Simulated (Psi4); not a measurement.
**C3HO (SMILES O=c1[c]c1): UMP2/6-311+G(d,p)**

Aim: the vertical ionisation energy of C3HO at UMP2/6-311+G**, from 2 runs. Input form: a Python script.

The calculation is run with Psi4 1.11.

2 further runs of the same task are left out: 2 set aside as unsound or not needed.

### 1 The structure to begin with

The species is C3HO (5 atoms), meant as a doublet with charge 0. As SMILES, `O=c1[c]c1`. The coordinates come from a GFN2-xTB relaxation.

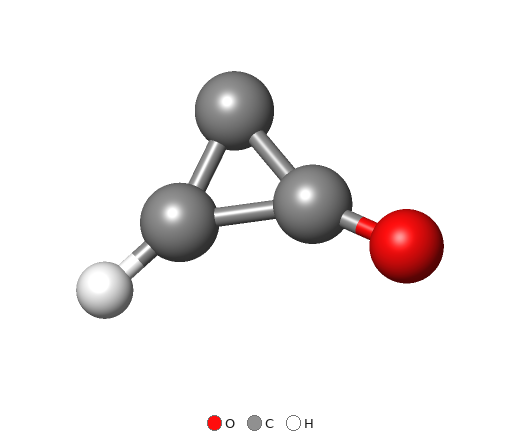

Viewed from a chosen angle; oxygen red, carbon grey, hydrogen white.

### 2 A single-point energy at UMP2/6-311+G(d,p)

The input, run.py:

```python
import psi4

psi4.set_memory(1600000000)
psi4.set_num_threads(1)
psi4.set_output_file('run.log', False)

geom = psi4.geometry("""
0 2
O     -0.259320    -0.824240     1.601760
C     -0.084780    -0.526700     0.471990
C      0.113670    -0.752900    -0.927090
C      0.092080     0.522670    -0.519280
H      0.138340     1.581170    -0.627370
units angstrom
symmetry c1
no_reorient
no_com
""")

psi4.set_options({
    'basis': '6-311+G**',
    'reference': 'uhf',
    'puream': True,
    'e_convergence': 1e-09,
    'd_convergence': 1e-08,
    'scf_type': 'pk',
    'num_frozen_docc': 4,
    'mp2_type': 'conv',
    'maxiter': 200,
})

energy_value = psi4.energy("mp2")
print('E =', round(energy_value, 9))
```

On the command line:

```
$ python run.py
```

run.log:

```text
[...]
  Running in c1 symmetry.
[...]
  Nuclear repulsion =   89.024036250037526
[...]
  Multiplicity = 2
[...]
  Nalpha       = 14
  Nbeta        = 13
[...]
    Number of basis functions: 94
[...]
   @UHF iter   1:  -188.86928929683401   -7.47273e-01   4.30941e-03 DIIS/ADIIS
[...]
   @UHF iter  21:  -188.94107750145534   -1.71667e-11   8.56562e-09 DIIS
[...]
   @S^2 Observed:                7.743771935E-01
[...]
    Orbital Energies [Eh]
    ---------------------
    Alpha Occupied:
       1A    -20.591508     2A    -11.396841     3A    -11.325163
       4A    -11.322565     5A     -1.450021     6A     -1.251652
       7A     -0.847777     8A     -0.761626     9A     -0.696193
      10A     -0.635279    11A     -0.624228    12A     -0.539744
      13A     -0.451348    14A     -0.400542
    Alpha Virtual:
      15A      0.055418    16A      0.075935    17A      0.081357
      18A      0.088685    19A      0.105995    20A      0.127937
      21A      0.132631    22A      0.136901    23A      0.156683
      24A      0.175028    25A      0.185398    26A      0.201486
[...]
  @UHF Final Energy:  -188.94107750145534
   => Energetics <=
    Nuclear Repulsion Energy =             89.0240362500375255
    One-Electron Energy =                -432.1291065891505241
    Two-Electron Energy =                 154.1639928376576734
    Total Energy =                       -188.9410775014553394
  UHF NO Occupations:
  HONO-2 :   12  A 1.9982140
  HONO-1 :   13  A 1.9923551
[...]
 Multipole Moments:
 ------------------------------------------------------------------------------------
     Multipole            Electronic (a.u.)      Nuclear  (a.u.)        Total (a.u.)
 ------------------------------------------------------------------------------------
 L = 1.  Multiply by 2.5417464519 to convert [e a0] to [Debye]
 Dipole X            :          2.4437958           -2.2873245            0.1564713
 Dipole Y            :         19.1366818          -18.0550670            1.0816148
 Dipole Z            :        -12.8327230           11.9816762           -0.8510467
 Magnitude           :                                                    1.3851550
[...]
	SCS-MP2 Total Energy (a.u.)        :  -189.49577740487791
	SOS-MP2 Total Energy (a.u.)        :  -189.44291667386526
	SCSN-MP2 Total Energy (a.u.)       :  -189.22018216120225
[...]
	SOS-PI-MP2 Total Energy (a.u.)     :  -189.52655653593357
[...]
	MP2 Total Energy (a.u.)            :  -189.51785900483495
[...]
```

Standard output:

```text
E = -189.517859005
```

Wall time 5.4 s (1 thread of Intel Xeon 6975P-C (Granite Rapids), shared host); peak memory 0.51 GiB.

### 3 The singlet cation, same level

The input, calc.py:

```python
import psi4

psi4.set_memory(1600000000)
psi4.set_num_threads(1)
psi4.core.set_output_file('run.log', False)

mol = psi4.geometry("""
1 1
O     -0.259320    -0.824240     1.601760
C     -0.084780    -0.526700     0.471990
C      0.113670    -0.752900    -0.927090
C      0.092080     0.522670    -0.519280
H      0.138340     1.581170    -0.627370
symmetry c1
no_reorient
no_com
""")

psi4.set_options({
    'basis': '6-311+G**',
    'puream': True,
    'e_convergence': 1e-09,
    'd_convergence': 1e-08,
    'scf_type': 'pk',
    'num_frozen_docc': 4,
    'mp2_type': 'conv',
})

result, w = psi4.energy('mp2', return_wfn=True)
print(f'total energy {result:.8f} hartree = {result * 27.211386:.5f} eV')
for k, v in sorted(psi4.core.scalar_variables().items()):
    print(f'{k:45s} {v:18.10f}')
```

On the command line:

```
$ python calc.py
```

run.log:

```text
[...]
  Running in c1 symmetry.
[...]
  Nuclear repulsion =   89.024036250037526
[...]
  Multiplicity = 1
[...]
  Nalpha       = 13
  Nbeta        = 13
[...]
    Number of basis functions: 94
[...]
   @RHF iter   1:  -188.47041312904673   -3.48397e-01   4.67833e-03 ADIIS/DIIS
[...]
   @RHF iter  16:  -188.58001044263503   -5.82645e-12   5.95867e-09 DIIS
[...]
    Orbital Energies [Eh]
    ---------------------
    Doubly Occupied:
       1A    -20.926808     2A    -11.719294     3A    -11.656142
       4A    -11.649129     5A     -1.746343     6A     -1.552598
       7A     -1.116755     8A     -1.034476     9A     -0.953245
      10A     -0.922550    11A     -0.901779    12A     -0.752983
      13A     -0.746057
[...]
  @RHF Final Energy:  -188.58001044263503
   => Energetics <=
    Nuclear Repulsion Energy =             89.0240362500375255
    One-Electron Energy =                -423.8517759448744755
    Two-Electron Energy =                 146.2477292522019354
    Total Energy =                       -188.5800104426350288
[...]
 Multipole Moments:
 ------------------------------------------------------------------------------------
     Multipole            Electronic (a.u.)      Nuclear  (a.u.)        Total (a.u.)
 ------------------------------------------------------------------------------------
 L = 1.  Multiply by 2.5417464519 to convert [e a0] to [Debye]
 Dipole X            :          2.4328946           -2.2873245            0.1455701
 Dipole Y            :         18.5763694          -18.0550670            0.5213024
 Dipole Z            :        -12.8709856           11.9816762           -0.8893094
 Magnitude           :                                                    1.0410658
[...]
	SCS-MP2 Total Energy (a.u.)        :  -189.16934926624248
	SOS-MP2 Total Energy (a.u.)        :  -189.11408559233286
	SCSN-MP2 Total Energy (a.u.)       :  -188.87180264087780
[...]
	SOS-PI-MP2 Total Energy (a.u.)     :  -189.20309811728248
[...]
	MP2 Total Energy (a.u.)            :  -189.19086408911204
[...]
```

On the terminal:

```text
total energy -189.19086409 hartree = -5148.14563 eV
CURRENT CORRELATION ENERGY                         -0.6108536465
CURRENT ENERGY                                   -189.1908640891
CURRENT REFERENCE ENERGY                         -188.5800104426
DD SOLVATION ENERGY                                 0.0000000000
HF KINETIC ENERGY                                 188.2583544932
HF POTENTIAL ENERGY                              -376.8383649359
HF TOTAL ENERGY                                  -188.5800104426
HF VIRIAL RATIO                                     2.0017085879
MP2 CORRELATION ENERGY                             -0.6108536465
MP2 DOUBLES ENERGY                                 -0.6108536465
MP2 OPPOSITE-SPIN CORRELATION ENERGY               -0.4450626247
MP2 SAME-SPIN CORRELATION ENERGY                   -0.1657910217
MP2 SINGLES ENERGY                                  0.0000000000
MP2 TOTAL ENERGY                                 -189.1908640891
NUCLEAR REPULSION ENERGY                           89.0240362500
ONE-ELECTRON ENERGY                              -423.8517759449
PCM POLARIZATION ENERGY                             0.0000000000
PE ENERGY                                           0.0000000000
SCF ITERATION ENERGY                             -188.5800104426
SCF ITERATIONS                                     16.0000000000
SCF TOTAL ENERGY                                 -188.5800104426
SCS(N)-MP2 CORRELATION ENERGY                      -0.2917921982
SCS(N)-MP2 TOTAL ENERGY                          -188.8718026409
SCS-MP2 CORRELATION ENERGY                         -0.5893388236
SCS-MP2 TOTAL ENERGY                             -189.1693492662
SCS-MP2-VDW CORRELATION ENERGY                     -0.6525756705
SCS-MP2-VDW TOTAL ENERGY                         -189.2325861132
SOS-MP2 CORRELATION ENERGY                         -0.5340751497
SOS-MP2 TOTAL ENERGY                             -189.1140855923
SOS-PI-MP2 CORRELATION ENERGY                      -0.6230876746
SOS-PI-MP2 TOTAL ENERGY                          -189.2030981173
TWO-ELECTRON ENERGY                               146.2477292522
```

It took 3.9 s on 1 thread of Intel Xeon 6975P-C (Granite Rapids), shared host; peak memory 0.51 GiB.

### 4 What came out

At UMP2/6-311+G**, 4 core orbitals frozen:

```
                                                                quantity          value
                                              doublet C3HO: total energy  -189.51786 Eh
doublet C3HO: HOMO energy (Hartree–Fock orbitals) (highest over α and β)      -10.90 eV
 doublet C3HO: LUMO energy (Hartree–Fock orbitals) (lowest over α and β)        0.13 eV
               doublet C3HO: correlation energy (4 core orbitals frozen)     -576.8 mEh
                         doublet C3HO: ⟨S²⟩ of the reference determinant          0.774
                                            singlet cation: total energy  -189.19086 Eh
                     singlet cation: HOMO energy (Hartree–Fock orbitals)      -20.30 eV
                     singlet cation: LUMO energy (Hartree–Fock orbitals)       -8.69 eV
                   singlet cation: HOMO–LUMO gap (Hartree–Fock orbitals)       11.61 eV
             singlet cation: correlation energy (4 core orbitals frozen)     -610.9 mEh
                      vertical ionisation energy (to the singlet cation)       8.898 eV
```

What this shows: The vertical ionisation energy comes to 8.90 eV (205 kcal/mol). Only the singlet of the ionised species was computed; a triplet could lie lower.
